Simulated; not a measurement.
# Pt(100) / 1 layer LiF / Pt(100) under bias, part 2 of 2

How much leaks through the barrier in Pt(100) / 1 layer LiF / Pt(100)?

unnamed code; plane-wave DFT, PBE+D3(BJ), PAW files; relaxation of a short slab with its lowest layers held; PAW set soft_1 (the session's first sound run).

So far. Step 2 (Relaxing the junction's middle): The largest force component on a free atom ends at 0.011 eV/Å, under the tolerance of 0.03, after 5 steps.

## 3. Current against voltage

This step: plane-wave DFT, PBE, PAW files; density and current solved under bias between two reservoirs (Landauer), middle relaxed in a short slab, bulk layers laid on; PAW set soft_1.

System of this step: Pt(100) / 1 layer LiF / Pt(100). The cell holds 27 atoms: 25 Pt, 1 F and 1 Li. Cell: a = 2.773 Å, b = 2.773 Å, c = 64.375 Å, α = 90.0°, β = 90.0°, γ = 90.0°. It derives from LiF and Pt. Regions: left lead, 13 atoms (13 Pt); barrier, 2 atoms (1 F and 1 Li); right lead, 12 atoms (12 Pt). Vacuum lies along c.

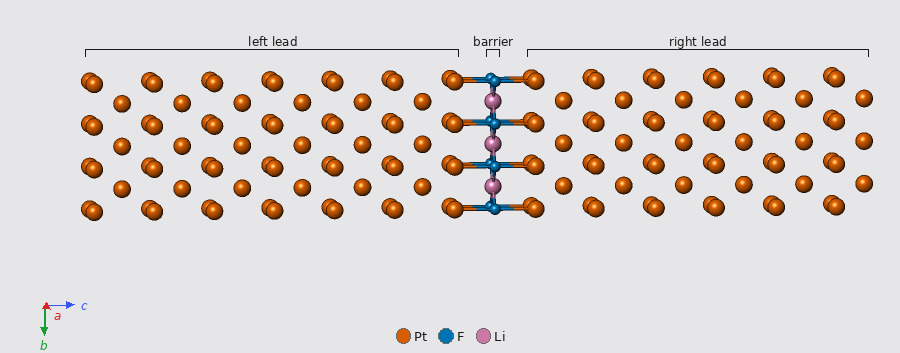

The cell of this step (platinum orange, fluorine blue, lithium pink). 1×3×1 cells are drawn. Some periodic images of atoms are drawn too.

File input.yaml:

```yaml
crystal:
  lattice:
    - [2.7731313745, 0.0, 0.0]
    - [0.0, 2.7731313745, 0.0]
    - [0.0, 0.0, 64.3754388635]
  atoms:
    - { symbol: Pt, position: [0.0, 0.0, 0.1087371228] }
    - { symbol: Pt, position: [0.5, 0.5, 0.1391974977] }
    - { symbol: Pt, position: [0.0, 0.0, 0.1696578725] }
    - { symbol: Pt, position: [0.5, 0.5, 0.2001182474] }
    - { symbol: Pt, position: [0.0, 0.0, 0.2305786223] }
    - { symbol: Pt, position: [0.5, 0.5, 0.2610389971] }
    - { symbol: Pt, position: [0.0, 0.0, 0.291499372] }
    - { symbol: Pt, position: [0.5, 0.5, 0.3219597469] }
    - { symbol: Pt, position: [0.0, 0.0, 0.3524201217] }
    - { symbol: Pt, position: [0.5, 0.5, 0.3828804966] }
    - { symbol: Pt, position: [0.0, 0.0, 0.4133408715] }
    - { symbol: Pt, position: [0.5, 0.5, 0.4437129329] }
    - { symbol: Pt, position: [0.0, 0.0, 0.4741369824] }
    - { symbol: F, position: [0.0, 0.0, 0.5151102854] }
    - { symbol: Li, position: [0.5, 0.5, 0.5150985207] }
    - { symbol: Pt, position: [0.0, 0.0, 0.5562228778] }
    - { symbol: Pt, position: [0.5, 0.5, 0.5866591285] }
    - { symbol: Pt, position: [0.0, 0.0, 0.6171195034] }
    - { symbol: Pt, position: [0.5, 0.5, 0.6475798783] }
    - { symbol: Pt, position: [0.0, 0.0, 0.6780402531] }
    - { symbol: Pt, position: [0.5, 0.5, 0.708500628] }
    - { symbol: Pt, position: [0.0, 0.0, 0.7389610029] }
    - { symbol: Pt, position: [0.5, 0.5, 0.7694213777] }
    - { symbol: Pt, position: [0.0, 0.0, 0.7998817526] }
    - { symbol: Pt, position: [0.5, 0.5, 0.8303421275] }
    - { symbol: Pt, position: [0.0, 0.0, 0.8608025023] }
    - { symbol: Pt, position: [0.5, 0.5, 0.8912628772] }
kpoints:
  mp_grid: { grid: [7, 7, 1] }
hamiltonian:
  xc: pbe
  pseudopotentials: { kind: paw, paw: { folder: soft_1 } }
scf:
  occupations: { method: fermi_dirac, width: 0.1 }
  max_iter: 80
output:
  current_voltage:
    leads: [[4, 6], [21, 23]]
    bias: [0.25, 0.5, 1.0]
    kmesh: [20, 20]
    de: 0.036
    electrode_ends: [12, 15]
  write_potential: true
  write_density: true
  volumetric_format: npy
  elf: true
```

Started as:

```sh
$ dft run input.yaml --threads 4 --pin off --max-ram 15360MiB --backend cpu --events-out ev --progress --plain --runs-dir out
```

Numbers of over 12 decimals in the logs are rounded to 6 here.

Log:

```text
[...]
Crystal: 27 atoms, lattice volume = 495.064 Å³
Basis set: ecut = 420 eV, 9875 PW (Γ)
Bands: 276, of which v1, the nominal top of the filled ones, is band 230 counted from 1 (229 counted from 0)
Symmetry: 8 space group operations
[...]
k-points: 10 of 49
[...]
SCF iter   1: F=—  HF=-314141.605255 eV  |F-HF|=—  |Δ(HF+E_count)|=         —  Δρ=8.49e-2  dr2=1.74e2  ethr=3.10e-3  ⟨swp⟩=6.1  Hψ=10170  notcnv=0  defer=76
[...]
SCF iter  14: F=-314130.450251 eV  HF=-314130.450251 eV  |F-HF|=5.52e-8  |Δ(HF+E_count)|=   1.16e-8  Δρ=1.68e-6  dr2=6.24e-8  ethr=2.17e-11  ⟨swp⟩=13.0  Hψ=9893  notcnv=0
SCF 1 converged in 14 iterations: F = -314130.450251 eV  dr2 = 6.24e-8
[...]
bias +0 V, iteration  1: dr2 2.59e-1 eV, mean Fermi level 16.8324 eV
bias +0 V, iteration  2: dr2 7.75e-3 eV, mean Fermi level 16.8297 eV
bias +0 V, iteration  3: dr2 4.54e-3 eV, mean Fermi level 16.8337 eV
bias +0 V, iteration  4: dr2 3.67e-4 eV, mean Fermi level 16.8331 eV
bias +0 V, iteration  5: dr2 7.74e-5 eV, mean Fermi level 16.8339 eV
bias +0 V, iteration  6: dr2 1.17e-5 eV, mean Fermi level 16.8336 eV
bias +0 V, iteration  7: dr2 3.80e-6 eV, mean Fermi level 16.8337 eV
bias +0 V, iteration  8: dr2 3.74e-7 eV, mean Fermi level 16.8335 eV
bias +0 V, iteration  9: dr2 7.77e-8 eV, mean Fermi level 16.8336 eV
bias +0.25 V, iteration  1: dr2 5.62e2 eV, mean Fermi level 16.8358 eV
bias +0.25 V, iteration  2: dr2 7.18e1 eV, mean Fermi level 16.8309 eV
bias +0.25 V, iteration  3: dr2 1.25e-1 eV, mean Fermi level 16.8297 eV
bias +0.25 V, iteration  4: dr2 2.43e-3 eV, mean Fermi level 16.8293 eV
bias +0.25 V, iteration  5: dr2 1.29e-4 eV, mean Fermi level 16.8295 eV
bias +0.25 V, iteration  6: dr2 3.44e-5 eV, mean Fermi level 16.8291 eV
bias +0.25 V, iteration  7: dr2 1.10e-5 eV, mean Fermi level 16.8293 eV
bias +0.25 V, iteration  8: dr2 1.77e-6 eV, mean Fermi level 16.8293 eV
bias +0.25 V, iteration  9: dr2 7.20e-7 eV, mean Fermi level 16.8293 eV
bias +0.25 V, iteration 10: dr2 6.17e-8 eV, mean Fermi level 16.8293 eV
bias +0.5 V, iteration  1: dr2 3.43e-1 eV, mean Fermi level 16.8254 eV
bias +0.5 V, iteration  2: dr2 2.10e-2 eV, mean Fermi level 16.8249 eV
bias +0.5 V, iteration  3: dr2 1.09e-3 eV, mean Fermi level 16.8253 eV
bias +0.5 V, iteration  4: dr2 3.17e-4 eV, mean Fermi level 16.8252 eV
bias +0.5 V, iteration  5: dr2 1.94e-5 eV, mean Fermi level 16.8254 eV
bias +0.5 V, iteration  6: dr2 1.21e-6 eV, mean Fermi level 16.8254 eV
bias +0.5 V, iteration  7: dr2 3.72e-7 eV, mean Fermi level 16.8254 eV
bias +0.5 V, iteration  8: dr2 6.13e-8 eV, mean Fermi level 16.8254 eV
bias +1 V, iteration  1: dr2 2.13e0 eV, mean Fermi level 16.8234 eV
bias +1 V, iteration  2: dr2 7.52e-1 eV, mean Fermi level 16.8217 eV
bias +1 V, iteration  3: dr2 1.01e-1 eV, mean Fermi level 16.8237 eV
bias +1 V, iteration  4: dr2 3.74e-2 eV, mean Fermi level 16.8222 eV
bias +1 V, iteration  5: dr2 1.21e-3 eV, mean Fermi level 16.8231 eV
bias +1 V, iteration  6: dr2 1.51e-3 eV, mean Fermi level 16.8224 eV
bias +1 V, iteration  7: dr2 2.97e-4 eV, mean Fermi level 16.8227 eV
bias +1 V, iteration  8: dr2 2.02e-5 eV, mean Fermi level 16.8227 eV
bias +1 V, iteration  9: dr2 2.09e-6 eV, mean Fermi level 16.8227 eV
bias +1 V, iteration 10: dr2 1.57e-6 eV, mean Fermi level 16.8227 eV
bias +1 V, iteration 11: dr2 2.01e-7 eV, mean Fermi level 16.8227 eV
bias +1 V, iteration 12: dr2 2.23e-7 eV, mean Fermi level 16.8227 eV
bias +1 V, iteration 13: dr2 1.50e-8 eV, mean Fermi level 16.8227 eV
transmission: 291 of 2904 steps passed
transmission: 586 of 2904 steps passed
[...]
transmission: 2904 of 2904 steps passed
[...]
SCF converged after 14 iterations
Free energy (F): -314130.450251 eV
[...]
Internal energy: -314129.031624 eV  (E = F + TS)
E sigma→0 (E₀):  -314129.740938 eV
Entropy (-TS):   -1.418627 eV (-52.542 meV/atom)
Fermi energy:    16.826751 eV
[...]
--- Band table (eV; the first three rows and the last of 10) ---
  k-point 0: bands = [... 226 lower, 16.3595, 16.3595, 16.3874, 16.4433, 16.5748, 16.6075, 16.6183, 16.7000, ... 42 higher]
  k-point 1: bands = [... 226 lower, 16.0940, 16.1223, 16.2290, 16.2679, 16.3539, 16.4214, 16.4721, 16.5454, ... 42 higher]
  k-point 2: bands = [... 226 lower, 16.1866, 16.3291, 16.4496, 16.5032, 16.5273, 16.5650, 16.6070, 16.7075, ... 42 higher]
  k-point 9: bands = [... 226 lower, 17.3951, 17.3959, 17.4524, 17.4535, 17.7624, 17.8079, 18.6170, 18.7322, ... 42 higher]
--- Current–voltage curve ---
  leads      : [4, 6] from 7.00 to 30.52 and [21, 23] from 35.81 to 57.38 Å, reservoirs outside 21.97 and 43.65
  electrodes : end at 30.52 and 35.81 Å
  density    : 296 bands, filled at a thermal energy of 1.000e-1 eV; current at 300 K
  bias (V)   current (A)   every other point   every other energy   edges, levels   drop (V)   electrons moved   misfit (meV)   iterations
        +0      0.0000e0            0.0000e0             0.0000e0        0.0000e0     +0.000            0.00e0           60.5   9
     +0.25     4.5631e-6           4.7984e-6            4.5613e-6       4.0446e-8     +0.229           3.32e-3           62.8   10
      +0.5     9.1721e-6           9.2956e-6            9.1700e-6       9.4440e-8     +0.467           6.73e-3           63.3   8
        +1     1.6824e-5           1.6844e-5            1.6826e-5       9.5346e-8     +0.924           1.19e-2           73.4   13
  At 0 V the conductance is 2.2090e-5 S, 2.8725e14 S/m².
```

The job ended after 21 min (4 threads of Arm Neoverse V2, shared host; peak memory 3.9 GiB; 59 min of CPU time).

The column dr2 measures how far the density is from self-consistency, as an energy; F and HF (Harris–Foulkes) agree once it is small.

Numbers from this step:

```
free energy                               : -314130.4503 eV
energy at zero smearing                   : -314129.7409 eV
Fermi energy                              : 16.83 eV
conductance at 0 V                        : 2.87e14 S/m²
conductance at 0 V per cell               : 0.2851 G₀
current at 0.25 V                         : 4.56e-6 A
voltage drop at 0.25 V                    : 0.2289 V
current at 0.5 V                          : 9.17e-6 A
voltage drop at 0.5 V                     : 0.4667 V
current at 1 V                            : 1.68e-5 A
voltage drop at 1 V                       : 0.9237 V
cell area                                 : 7.690 Å²
I/V at the lowest positive bias, per cell : 0.2356 G₀
```

Cell area 7.690 Å². Table of current through one cell, I by bias:

```csv
bias (V),"current through one cell, I (μA)"
0.000,0
0.250,4.56
0.500,9.17
1.000,16.8
```

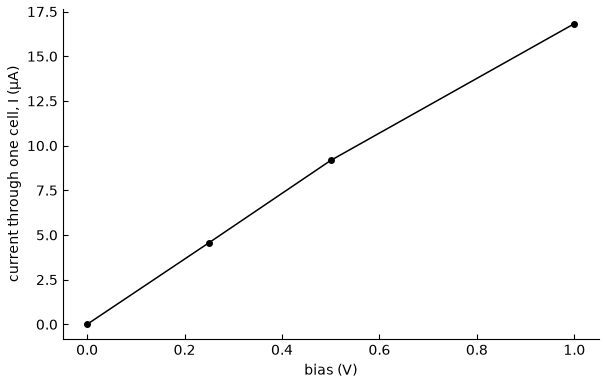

Current through one cell, I against bias.

Curves for up to five of the biases; the window between the two Fermi levels is ±V/2. Transmission per spin, zone mean against energy, zero at the mean Fermi level; read off at these points:

```csv
energy (eV),0 V,0.25 V,0.5 V,1 V
-0.75,-,-,-,0.270
-0.50,-,-,0.376,0.295
-0.25,0.423,0.387,0.314,0.274
0.00,0.290,0.216,0.255,0.203
0.25,0.191,0.165,0.164,0.179
0.50,-,-,0.145,0.144
0.75,-,-,-,0.127
```

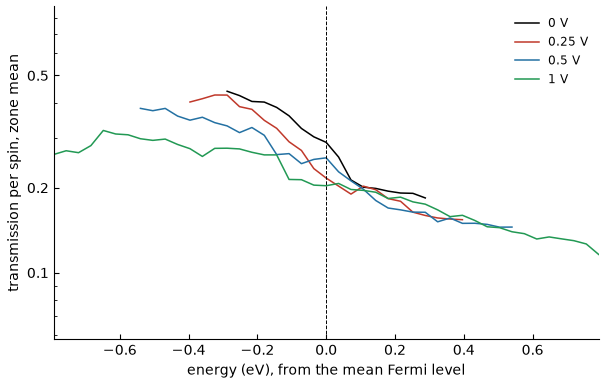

Transmission per spin, zone mean, plotted against energy.

Open channels of the leads at 0 V, zone mean against energy, zero at the Fermi level:

```csv
energy (eV),channels left,channels right
-0.288,2.34,2.32
-0.252,2.35,2.34
-0.216,2.43,2.44
-0.180,2.44,2.44
-0.144,2.34,2.34
-0.108,2.32,2.31
-0.072,2.26,2.26
-0.036,2.02,2.03
0.000,1.90,1.92
0.036,1.81,1.81
0.072,1.67,1.71
0.108,1.58,1.61
0.144,1.49,1.49
0.180,1.35,1.37
0.216,1.34,1.34
0.252,1.31,1.30
0.288,1.16,1.18
```

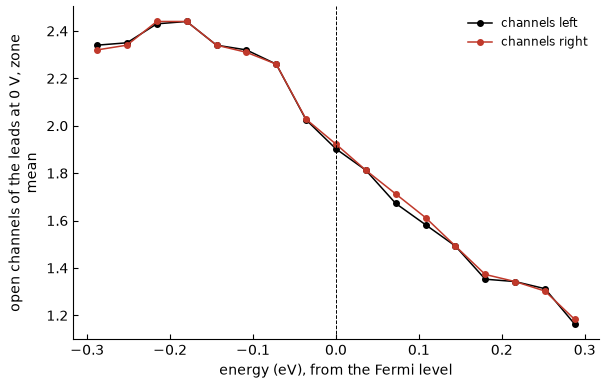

Open channels of the leads at 0 V, zone mean against energy.

The Hartree potential energy less that at 0 V, planar mean by z:

```csv
z (Å),0.25 V (eV),0.5 V (eV),1 V (eV)
0,-0.00345,-0.00606,-0.00612
5,0.108,0.216,0.438
10,0.121,0.241,0.488
15,0.118,0.237,0.481
20,0.109,0.223,0.452
25,0.111,0.226,0.452
30,0.107,0.219,0.376
35,-0.103,-0.217,-0.428
40,-0.117,-0.241,-0.468
45,-0.119,-0.242,-0.478
50,-0.127,-0.253,-0.500
55,-0.129,-0.258,-0.510
60,-0.102,-0.203,-0.401
```

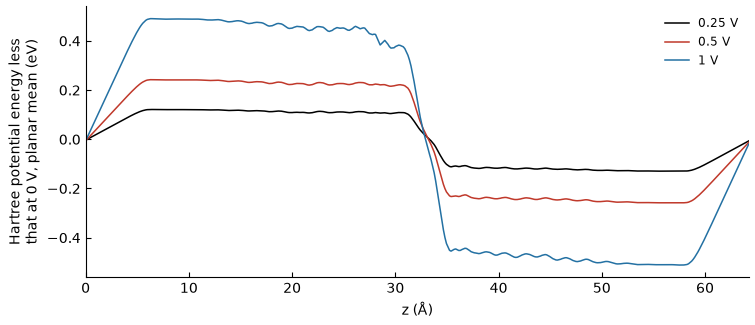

Hartree potential energy less that at 0 V, planar mean, plotted against z.

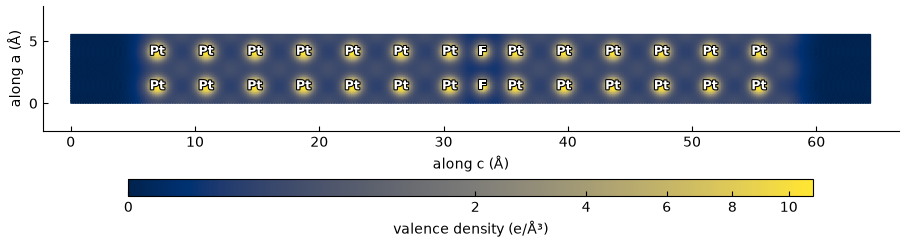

Valence density in the ca plane at fractional y = 0.000, with atoms of Pt and F within 0.2 Å of it. It is the smooth field of the valence electrons, not physical close to the nuclei. The map starts off the cell's origin, so that atoms lie inside it. The colour scale is stretched toward low values.

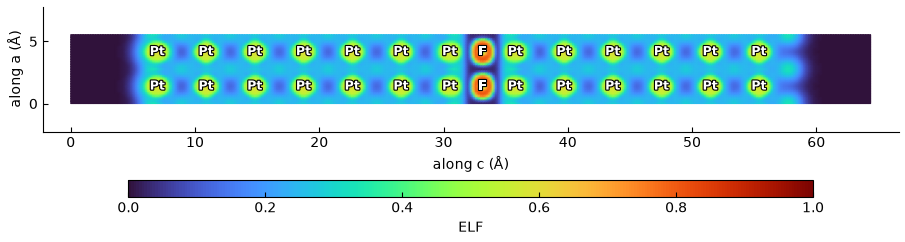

ELF in the ca plane at fractional y = 0.000, with atoms of Pt and F within 0.2 Å of it. It is the smooth field of the valence electrons, not physical close to the nuclei. The map starts off the cell's origin, so that atoms lie inside it.

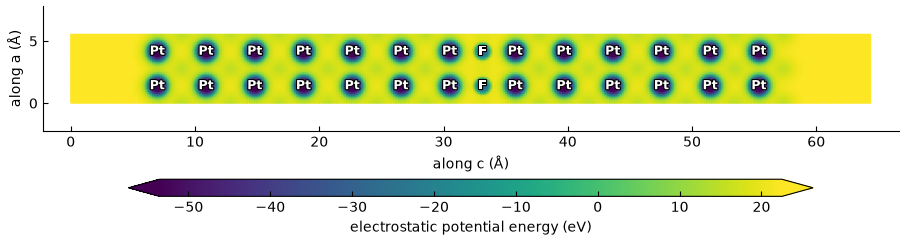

Electrostatic potential energy in the ca plane at fractional y = 0.000, with atoms of Pt and F within 0.2 Å of it. With pseudopotentials it is smooth inside the atoms' cores, unlike the true potential. The map starts off the cell's origin, so that atoms lie inside it.

The biased cycles converged, and the potential of a lead differs from one period to the next by at most 73 meV, more than the few hundredths of an eV wanted.

By hand: at 1 V the transmission averages 0.217 per spin between −V/2 and V/2, so I ≈ G0 T V = 7.748×10⁻⁵ S × 0.217 × 1 V = 1.7e-5 A, against 1.7e-5 A from the program's sum.

## 4. Slope of the curve

This step: plane-wave DFT, PBE, PAW files; density and current solved under bias between two reservoirs (Landauer), differences of the sweep; PAW set soft_1.

Table of dI/dV by differences by bias:

```csv
bias (V),dI/dV by differences (G0 a cell)
0.125,0.236
0.375,0.238
0.750,0.198
```

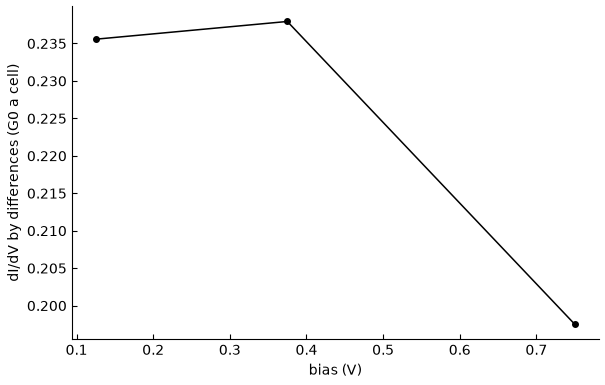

dI/dV by differences, plotted against bias.

## 5. Outcome

```
conductance at 0 V        : 2.9e14 S/m²
current density at 0.25 V : 5.93e13 A/m²
current density at 0.5 V  : 1.19e14 A/m²
current density at 1 V    : 2.19e14 A/m²
voltage drop at 1 V       : 0.924 V
```

What this shows: The junction passes 2.2e14 A/m² at 1 V and has a conductance of 2.9e14 S/m² at 0 V. With 0.29 G0 per surface cell the junction lies between tunnelling and contact. 92.4 % of the bias falls between the cuts in the two leads at 1 V, the rest at the reservoirs. I/V changes by a factor of 0.92 from 0.25 to 1 V: the curve is close to linear between these voltages. The leads' potential fails to repeat by up to 73 meV, more than the few hundredths of an eV wanted. On every other k-point the current differs by up to 5.2 % (at 0.25 V), a sign, though no proof, that the mesh serves. So thin a layer is no tunnel barrier yet. Spin-orbit coupling is left out, which matters for Pt. The LiF is strained by -2.6 % in plane.

[Logs are printed without paths, hosts, clocks, repeated set-up lines and the standing remarks that a program may print on its own settings, such as how far it seeks lower states.]

[Hosts, paths, dates, database ids (printed as entryN), source tags and the programs' standing remarks are cut or masked in the printed files.]
